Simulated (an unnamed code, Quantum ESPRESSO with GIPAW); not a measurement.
# NMR parameters of a model of germanate glass, Ge10Li6O23

Which local units give which NMR lines? A small periodic model is made and every site computed. The system is a germanate glass of 39 atoms, Ge10Li6O23.

### Step 1. Electric field gradients

Nuclei with spin above ½ feel the field gradient, which sets the width and offset of their lines. It is a ground-state property, so one SCF run gives it.

This step: DFT, PBE, plane waves, PAW, scalar-relativistic, field gradients; PAW set soft_1, on the relaxed atoms.

Contents of input.yaml:

```yaml
crystal:
  lattice:
    - [7.66185197, -0.11736574, 0.07468992]
    - [-0.11736574, 7.83454331, -0.00302229]
    - [0.07468992, -0.00302229, 7.73291878]
  atoms:
    - { symbol: Ge, position: [0.21201496, 0.56622038, 0.02087799] }
    - { symbol: Ge, position: [0.98743795, 0.90552849, 0.10424398] }
    - { symbol: Ge, position: [0.03929269, 0.04275834, 0.50526175] }
    - { symbol: Ge, position: [0.93807347, 0.43267278, 0.37933552] }
    - { symbol: Ge, position: [0.89668891, 0.6818109, 0.75430244] }
    - { symbol: Ge, position: [0.4965004, 0.45585988, 0.30375435] }
    - { symbol: Ge, position: [0.02411817, 0.2686088, 0.8662712] }
    - { symbol: Ge, position: [0.59863, 0.15399492, 0.76837773] }
    - { symbol: Ge, position: [0.47672461, 0.03669491, 0.39231071] }
    - { symbol: Ge, position: [0.47677699, 0.55677529, 0.6858915] }
    - { symbol: Li, position: [0.72273445, 0.81462397, 0.44955103] }
    - { symbol: Li, position: [0.17518224, 0.70312266, 0.41460795] }
    - { symbol: Li, position: [0.25657474, 0.91521765, 0.77517894] }
    - { symbol: Li, position: [0.68011704, 0.68833688, 0.13358886] }
    - { symbol: Li, position: [0.31692496, 0.17452845, 0.05907409] }
    - { symbol: Li, position: [0.44491056, 0.85533559, 0.04335426] }
    - { symbol: O, position: [0.98014073, 0.51952636, 0.89917536] }
    - { symbol: O, position: [0.82729078, 0.80047095, 0.97653961] }
    - { symbol: O, position: [0.52171405, 0.34046328, 0.66306464] }
    - { symbol: O, position: [1.00288797, 0.88108612, 0.68494394] }
    - { symbol: O, position: [0.06301575, 0.11117114, 0.04306571] }
    - { symbol: O, position: [0.67641385, 0.68189981, 0.67818528] }
    - { symbol: O, position: [0.56711681, 0.88643994, 0.25730598] }
    - { symbol: O, position: [0.2393729, 0.35501552, 0.93674826] }
    - { symbol: O, position: [0.62583026, 0.03425751, 0.56853163] }
    - { symbol: O, position: [0.11003383, 0.51165483, 0.24182261] }
    - { symbol: O, position: [0.98902563, 0.563508, 0.55892875] }
    - { symbol: O, position: [0.26252907, 0.96387926, 0.46073289] }
    - { symbol: O, position: [0.4451438, 0.04430931, 0.8948465] }
    - { symbol: O, position: [0.72829214, 0.50691974, 0.30200085] }
    - { symbol: O, position: [0.44777078, 0.56473007, 0.11093488] }
    - { symbol: O, position: [0.39837397, 0.58179579, 0.46916601] }
    - { symbol: O, position: [0.32958573, 0.66898374, 0.81359172] }
    - { symbol: O, position: [0.94884161, 0.88306866, 0.33552957] }
    - { symbol: O, position: [0.1893858, 0.79766762, 0.06712993] }
    - { symbol: O, position: [0.92056675, 0.20773784, 0.38674283] }
    - { symbol: O, position: [0.11376276, 0.19671265, 0.66630762] }
    - { symbol: O, position: [0.78954577, 0.2234442, 0.87119362] }
    - { symbol: O, position: [0.43931614, 0.23552278, 0.28029853] }
  symmetry: { detect: false }
kpoints:
  mp_grid: { grid: [2, 2, 2] }
scf:
  occupations: { method: fixed }
hamiltonian:
  xc: pbe
  pseudopotentials: { kind: paw, frozen_core: stored, paw: { folder: soft_1 } }
output:
  forces: true
  stress: true
  efg: { quadrupole_moments_barn: { Ge: -0.196, Li: -0.0401, O: -0.02558 } }
  write_density: true
  write_potential: true
  elf: true
  volumetric_format: npy
```

Run with:

```sh
> dft run input.yaml --threads 4 --pin off --max-ram 16384MiB --backend cpu --events-out ev --progress --plain --runs-dir out
```

The log of the run:

```text
[... set-up, SCF cycles and energies left out ...]
--- PAW observables at the nuclei: V_zz in 10²¹ V/m², potentials from the cell's mean, atoms counted from 1 ---
  atom   1  Ge V_zz =   -11.308709   η = 0.3069   by run symmetry: not_imposed   C_q = +53.5949 MHz
            electrostatic potential = -4318.327002 V   contact ρ = none
  atom   2  Ge V_zz =    +4.611239   η = 0.7451   by run symmetry: not_imposed   C_q = -21.8539 MHz
            electrostatic potential = -4318.464045 V   contact ρ = none
  atom   3  Ge V_zz =    +8.608435   η = 0.3779   by run symmetry: not_imposed   C_q = -40.7976 MHz
            electrostatic potential = -4317.990641 V   contact ρ = none
  atom   4  Ge V_zz =    +6.493018   η = 0.9274   by run symmetry: not_imposed   C_q = -30.7721 MHz
            electrostatic potential = -4318.308212 V   contact ρ = none
  atom   5  Ge V_zz =    -4.770745   η = 0.5992   by run symmetry: not_imposed   C_q = +22.6098 MHz
            electrostatic potential = -4318.037165 V   contact ρ = none
  atom   6  Ge V_zz =    +4.532056   η = 0.2752   by run symmetry: not_imposed   C_q = -21.4786 MHz
            electrostatic potential = -4317.856288 V   contact ρ = none
  atom   7  Ge V_zz =    +6.683228   η = 0.9212   by run symmetry: not_imposed   C_q = -31.6735 MHz
            electrostatic potential = -4318.332203 V   contact ρ = none
  atom   8  Ge V_zz =    -9.170672   η = 0.7453   by run symmetry: not_imposed   C_q = +43.4622 MHz
            electrostatic potential = -4318.596043 V   contact ρ = none
  atom   9  Ge V_zz =    -6.731785   η = 0.5771   by run symmetry: not_imposed   C_q = +31.9037 MHz
            electrostatic potential = -4318.326686 V   contact ρ = none
  atom  10  Ge V_zz =    -9.175716   η = 0.2860   by run symmetry: not_imposed   C_q = +43.4861 MHz
            electrostatic potential = -4318.216577 V   contact ρ = none
  atom  11  Li V_zz =    -0.186124   η = 0.7130   by run symmetry: not_imposed   C_q = +0.1805 MHz
            electrostatic potential = -169.294757 V   contact ρ = none
  atom  12  Li V_zz =    +0.093743   η = 0.6849   by run symmetry: not_imposed   C_q = -0.0909 MHz
            electrostatic potential = -169.464723 V   contact ρ = none
  atom  13  Li V_zz =    +0.230508   η = 0.9758   by run symmetry: not_imposed   C_q = -0.2235 MHz
            electrostatic potential = -169.328418 V   contact ρ = none
  atom  14  Li V_zz =    -0.185174   η = 0.8500   by run symmetry: not_imposed   C_q = +0.1795 MHz
            electrostatic potential = -169.566408 V   contact ρ = none
  atom  15  Li V_zz =    -0.132237   η = 0.6586   by run symmetry: not_imposed   C_q = +0.1282 MHz
            electrostatic potential = -170.339105 V   contact ρ = none
  atom  16  Li V_zz =    +0.301088   η = 0.4971   by run symmetry: not_imposed   C_q = -0.2919 MHz
            electrostatic potential = -169.853349 V   contact ρ = none
  atom  17  O  V_zz =   -12.194849   η = 0.6328   by run symmetry: not_imposed   C_q = +7.5428 MHz
            electrostatic potential = -620.777899 V   contact ρ = none
  atom  18  O  V_zz =   +12.324853   η = 0.6753   by run symmetry: not_imposed   C_q = -7.6232 MHz
            electrostatic potential = -621.189929 V   contact ρ = none
  atom  19  O  V_zz =   +13.368381   η = 0.5597   by run symmetry: not_imposed   C_q = -8.2686 MHz
            electrostatic potential = -620.809773 V   contact ρ = none
  atom  20  O  V_zz =   +14.188646   η = 0.5293   by run symmetry: not_imposed   C_q = -8.7760 MHz
            electrostatic potential = -621.105630 V   contact ρ = none
  atom  21  O  V_zz =   +12.656535   η = 0.4334   by run symmetry: not_imposed   C_q = -7.8283 MHz
            electrostatic potential = -621.159812 V   contact ρ = none
  atom  22  O  V_zz =   +13.131046   η = 0.7038   by run symmetry: not_imposed   C_q = -8.1218 MHz
            electrostatic potential = -620.685533 V   contact ρ = none
  atom  23  O  V_zz =   +11.891643   η = 0.2633   by run symmetry: not_imposed   C_q = -7.3552 MHz
            electrostatic potential = -621.890565 V   contact ρ = none
  atom  24  O  V_zz =   -10.032760   η = 0.8329   by run symmetry: not_imposed   C_q = +6.2055 MHz
            electrostatic potential = -621.796080 V   contact ρ = none
  atom  25  O  V_zz =   +11.911493   η = 0.8258   by run symmetry: not_imposed   C_q = -7.3675 MHz
[...]
atom  26  O  V_zz =   +13.979058   η = 0.2586   by run symmetry: not_imposed   C_q = -8.6464 MHz
[...]
atom  27  O  V_zz =   +13.785231   η = 0.3724   by run symmetry: not_imposed   C_q = -8.5265 MHz
[...]
atom  28  O  V_zz =   +12.321899   η = 0.5057   by run symmetry: not_imposed   C_q = -7.6214 MHz
[...]
atom  29  O  V_zz =   +11.917446   η = 0.0762   by run symmetry: not_imposed   C_q = -7.3712 MHz
[...]
atom  30  O  V_zz =   +13.021585   η = 0.5320   by run symmetry: not_imposed   C_q = -8.0541 MHz
[...]
atom  31  O  V_zz =   +10.792839   η = 0.9124   by run symmetry: not_imposed   C_q = -6.6756 MHz
[...]
atom  32  O  V_zz =   +10.967848   η = 0.9277   by run symmetry: not_imposed   C_q = -6.7839 MHz
            electrostatic potential = -620.508352 V   contact ρ = none
  atom  33  O  V_zz =   +11.664337   η = 0.6645   by run symmetry: not_imposed   C_q = -7.2146 MHz
            electrostatic potential = -621.072061 V   contact ρ = none
  atom  34  O  V_zz =   +12.236881   η = 0.7149   by run symmetry: not_imposed   C_q = -7.5688 MHz
            electrostatic potential = -620.830218 V   contact ρ = none
  atom  35  O  V_zz =   +10.418201   η = 0.8024   by run symmetry: not_imposed   C_q = -6.4439 MHz
            electrostatic potential = -621.043234 V   contact ρ = none
  atom  36  O  V_zz =   +14.296955   η = 0.3622   by run symmetry: not_imposed   C_q = -8.8430 MHz
            electrostatic potential = -621.036879 V   contact ρ = none
  atom  37  O  V_zz =   +12.621957   η = 0.5325   by run symmetry: not_imposed   C_q = -7.8070 MHz
            electrostatic potential = -621.474486 V   contact ρ = none
  atom  38  O  V_zz =   +15.542251   η = 0.3322   by run symmetry: not_imposed   C_q = -9.6132 MHz
            electrostatic potential = -621.202076 V   contact ρ = none
  atom  39  O  V_zz =   +13.439328   η = 0.6323   by run symmetry: not_imposed   C_q = -8.3125 MHz
            electrostatic potential = -620.056653 V   contact ρ = none
--- Band table (eV; the first three rows and the last of 8) ---
  k-point 0: bands = ["-38.3154", "-38.2190", "-38.1801", "-38.0796", "-37.8329", "-37.4372", "-19.4528", "-19.4386", "-19.4032", "-19.2221", "-19.1957", "-19.1777", "-19.1518", "-19.1360", "-19.1110", "-19.0593", "-19.0452", "-19.0345", "-19.0246", "-19.0158", "-19.0076", "-18.9653", "-18.9618", "-18.9547", "-18.9355", "-18.9306", "-18.9270", "-18.9179", "-18.9021", "-18.8695", "-18.8529", "-18.8509", "-18.8424", "- [...]
  k-point 1: bands = ["-38.3154", "-38.2190", "-38.1801", "-38.0796", "-37.8329", "-37.4372", "-19.4527", "-19.4390", "-19.4033", "-19.2221", "-19.1955", "-19.1778", "-19.1514", "-19.1357", "-19.1110", "-19.0589", "-19.0452", "-19.0350", "-19.0237", "-19.0162", "-19.0079", "-18.9654", "-18.9620", "-18.9534", "-18.9354", "-18.9303", "-18.9277", "-18.9181", "-18.9023", "-18.8715", "-18.8529", "-18.8524", "-18.8424", "- [...]
  k-point 2: bands = ["-38.3154", "-38.2190", "-38.1801", "-38.0796", "-37.8329", "-37.4372", "-19.4528", "-19.4386", "-19.4033", "-19.2221", "-19.1957", "-19.1777", "-19.1516", "-19.1362", "-19.1110", "-19.0574", "-19.0467", "-19.0346", "-19.0259", "-19.0141", "-19.0077", "-18.9650", "-18.9619", "-18.9547", "-18.9356", "-18.9289", "-18.9195", "-18.9173", "-18.9016", "-18.8780", "-18.8680", "-18.8529", "-18.8430", "- [...]
  k-point 7: bands = ["-38.3154", "-38.2190", "-38.1801", "-38.0796", "-37.8329", "-37.4372", "-19.4527", "-19.4389", "-19.4033", "-19.2221", "-19.1955", "-19.1781", "-19.1513", "-19.1362", "-19.1111", "-19.0588", "-19.0467", "-19.0335", "-19.0250", "-19.0144", "-19.0079", "-18.9645", "-18.9624", "-18.9525", "-18.9358", "-18.9296", "-18.9180", "-18.9154", "-18.9017", "-18.8768", "-18.8670", "-18.8529", "-18.8429", "- [...]
```

It took 10 s on 4 threads of Intel Xeon 6975P-C (Granite Rapids), shared host; peak memory 2.1 GiB; 40 s of CPU time.

The largest coupling is 53.6 MHz, on Ge1 (Ge[6]).

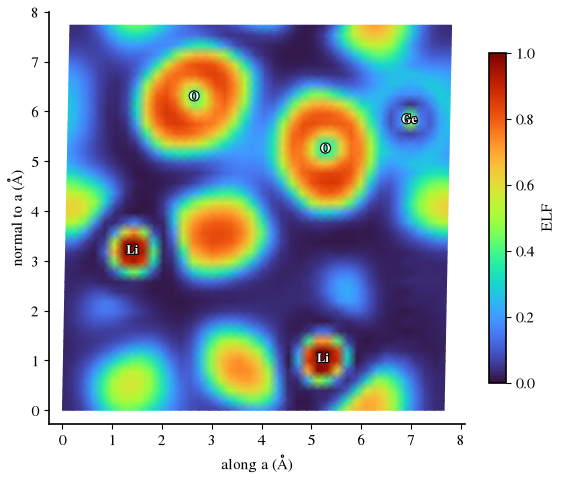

ELF in the ac plane at fractional y = 0.682, with atoms of Ge and Li and O within 0.2 Å of it. It is the smooth field of the valence electrons, not physical close to the nuclei.

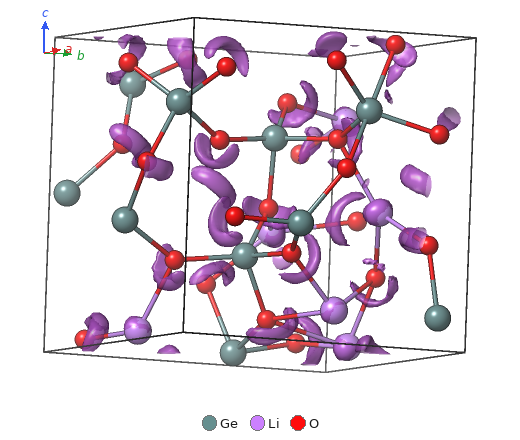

Surface of ELF = 0.85.

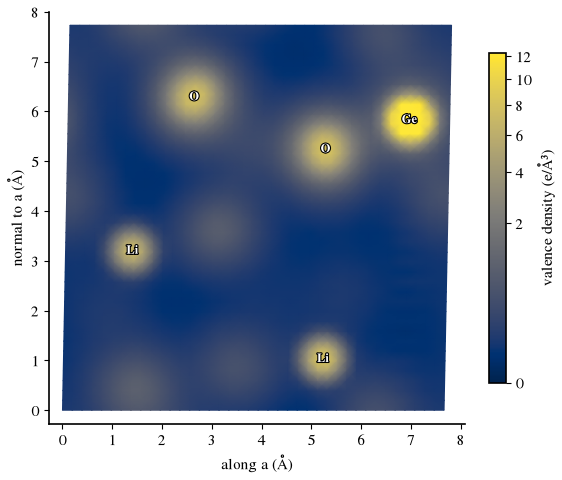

Valence density in the ac plane at fractional y = 0.682, with atoms of Ge and Li and O within 0.2 Å of it. It is the smooth field of the valence electrons, not physical close to the nuclei. The colour scale is stretched toward low values.

### Step 2. Ground state in pw.x

gipaw.x reads the ground state of pw.x, so the SCF is repeated there with files that carry the core reconstruction and a tight threshold. One k-point at (¼, ¼, ¼) stands for the zone, which converges faster than Γ at the same cost.

A patched development version of Quantum ESPRESSO. The PAW files were made with ld1.x from the pslibrary 1.0.0 recipes, with GIPAW reconstruction switched on.

Contents of scf.in:

```
&control
  calculation = 'scf'
  prefix = 'x'
  outdir = './tmp/'
  pseudo_dir = './'
/
&system
  ibrav = 0
  nat = 39
  ntyp = 3
  ecutwfc = 50
  ecutrho = 330
  nbnd = 148
  nosym = .true.
/
&electrons
  conv_thr = 1.0d-09
  mixing_beta = 0.7
  electron_maxstep = 100
/
ATOMIC_SPECIES
  Ge 72.630 Ge.pbe-dn-kjpaw_psl.1.0.0-gipaw.UPF
  Li 6.940 Li.pbe-sl-kjpaw_psl.1.0.0-gipaw.UPF
  O 15.999 O.pbe-n-kjpaw_psl.1.0.0-gipaw.UPF
CELL_PARAMETERS angstrom
  7.66185197 -0.11736574 0.07468992
  -0.11736574 7.83454331 -0.00302229
  0.07468992 -0.00302229 7.73291878
ATOMIC_POSITIONS crystal
  Ge 0.21201496 0.56622038 0.02087799
  Ge 0.98743795 0.90552849 0.10424398
  Ge 0.03929269 0.04275834 0.50526175
  Ge 0.93807347 0.43267278 0.37933552
  Ge 0.89668891 0.68181090 0.75430244
  Ge 0.49650040 0.45585988 0.30375435
  Ge 0.02411817 0.26860880 0.86627120
  Ge 0.59863000 0.15399492 0.76837773
  Ge 0.47672461 0.03669491 0.39231071
  Ge 0.47677699 0.55677529 0.68589150
  Li 0.72273445 0.81462397 0.44955103
  Li 0.17518224 0.70312266 0.41460795
  Li 0.25657474 0.91521765 0.77517894
  Li 0.68011704 0.68833688 0.13358886
  Li 0.31692496 0.17452845 0.05907409
  Li 0.44491056 0.85533559 0.04335426
  O 0.98014073 0.51952636 0.89917536
  O 0.82729078 0.80047095 0.97653961
  O 0.52171405 0.34046328 0.66306464
  O 1.00288797 0.88108612 0.68494394
  O 0.06301575 0.11117114 0.04306571
  O 0.67641385 0.68189981 0.67818528
  O 0.56711681 0.88643994 0.25730598
  O 0.23937290 0.35501552 0.93674826
  O 0.62583026 0.03425751 0.56853163
  O 0.11003383 0.51165483 0.24182261
  O 0.98902563 0.56350800 0.55892875
  O 0.26252907 0.96387926 0.46073289
  O 0.44514380 0.04430931 0.89484650
  O 0.72829214 0.50691974 0.30200085
  O 0.44777078 0.56473007 0.11093488
  O 0.39837397 0.58179579 0.46916601
  O 0.32958573 0.66898374 0.81359172
  O 0.94884161 0.88306866 0.33552957
  O 0.18938580 0.79766762 0.06712993
  O 0.92056675 0.20773784 0.38674283
  O 0.11376276 0.19671265 0.66630762
  O 0.78954577 0.22344420 0.87119362
  O 0.43931614 0.23552278 0.28029853
K_POINTS crystal
  1
  0.25 0.25 0.25 1
```

Run with:

```sh
> mpirun -np 4 pw.x -in scf.in > scf.out
```

The log of the run:

```text
bravais-lattice index     =            0
     lattice parameter (alat)  =      14.4812  a.u.
     unit-cell volume          =    3131.4602 (a.u.)^3
     number of atoms/cell      =           39
     number of atomic types    =            3
     number of electrons       =       296.00
     number of Kohn-Sham states=          148
     kinetic-energy cutoff     =      50.0000  Ry
     charge density cutoff     =     330.0000  Ry
     scf convergence threshold =      1.0E-09
     mixing beta               =       0.7000
     number of iterations used =            8  plain     mixing
     Exchange-correlation= SLA-PW-PBX-PBC
                           (   1   4   3   4   0   0   0)
[...]
Ge               14.00    72.63000     Ge( 1.00)
     Li                3.00     6.94000     Li( 1.00)
     O                 6.00    15.99900     O ( 1.00)

     No symmetry found
[...]
number of k points=     1
[...]
Dense  grid:   316965 G-vectors     FFT dimensions: (  90,  90,  90)

     Smooth grid:   149555 G-vectors     FFT dimensions: (  72,  72,  72)

     Check: negative core charge=   -0.000004

     Initial potential from superposition of free atoms

     starting charge     295.9647, renormalised to     296.0000
     Starting wfcs are  212 randomized atomic wfcs

     Self-consistent Calculation

     iteration #  1     ecut=    50.00 Ry     beta= 0.70
     Davidson diagonalization with overlap
     ethr =  1.00E-02,  avg # of iterations =  1.0

     total energy              =   -4199.19246417 Ry
     estimated scf accuracy    <      10.78036204 Ry

     iteration #  2     ecut=    50.00 Ry     beta= 0.70
     Davidson diagonalization with overlap
     ethr =  3.64E-03,  avg # of iterations =  6.0

     total energy              =   -4203.54099588 Ry
     estimated scf accuracy    <      11.01396490 Ry

     iteration #  3     ecut=    50.00 Ry     beta= 0.70
     Davidson diagonalization with overlap
     ethr =  3.64E-03,  avg # of iterations =  2.0

     total energy              =   -4202.94938383 Ry
     estimated scf accuracy    <       2.42550985 Ry

     iteration #  4     ecut=    50.00 Ry     beta= 0.70
     Davidson diagonalization with overlap
     ethr =  8.19E-04,  avg # of iterations =  6.0

     total energy              =   -4205.72856962 Ry
     estimated scf accuracy    <       2.93564767 Ry

     iteration #  5     ecut=    50.00 Ry     beta= 0.70
     Davidson diagonalization with overlap
     ethr =  8.19E-04,  avg # of iterations =  1.0

     total energy              =   -4204.77947765 Ry
     estimated scf accuracy    <       1.85309411 Ry

     iteration #  6     ecut=    50.00 Ry     beta= 0.70
     Davidson diagonalization with overlap
     ethr =  6.26E-04,  avg # of iterations =  4.0

     total energy              =   -4205.32929420 Ry
     estimated scf accuracy    <       0.09007600 Ry

[...]
total energy              =   -4205.38938908 Ry
[...]
iteration # 34     ecut=    50.00 Ry     beta= 0.70
     Davidson diagonalization with overlap
     ethr =  8.87E-12,  avg # of iterations =  2.0

     total energy              =   -4205.38938907 Ry
     estimated scf accuracy    <       0.00000002 Ry

     iteration # 35     ecut=    50.00 Ry     beta= 0.70
     Davidson diagonalization with overlap
     ethr =  5.48E-12,  avg # of iterations =  2.0

     total energy              =   -4205.38938907 Ry
     estimated scf accuracy    <          5.3E-09 Ry

     iteration # 36     ecut=    50.00 Ry     beta= 0.70
     Davidson diagonalization with overlap
     ethr =  1.80E-12,  avg # of iterations =  7.0

     End of self-consistent calculation
     [one-electron energies left out]

!    total energy              =   -4205.38938908 Ry
     total all-electron energy =    -45533.434491 Ry
     estimated scf accuracy    <          7.7E-10 Ry

     The total energy is the sum of the following terms:
     one-electron contribution =   -1972.39756067 Ry
     hartree contribution      =    1172.73269109 Ry
     xc contribution           =    -587.83869261 Ry
     ewald contribution        =   -1430.13308688 Ry
     one-center paw contrib.   =   -1387.75274000 Ry

     convergence has been achieved in  36 iterations
[...]
JOB DONE.
```

(Continued in part 2 of 2.)

[Banner, clock, file and message-heading lines were taken out of the pw.x and gipaw.x logs.]

[Logs are printed without paths, hosts, clocks, repeated set-up lines and the standing remarks that a program may print on its own settings, such as how far it seeks lower states.]

[Hosts, paths, dates, database ids (printed as entryN), source tags and the programs' standing remarks are cut or masked in the printed files.]

[Where a shifted k mesh is named, it is that of the shielding runs; field gradients and relaxations by the unnamed code can have run on the unshifted mesh.]

[This study's Quantum ESPRESSO runs used a patched development version (8.0dev).]
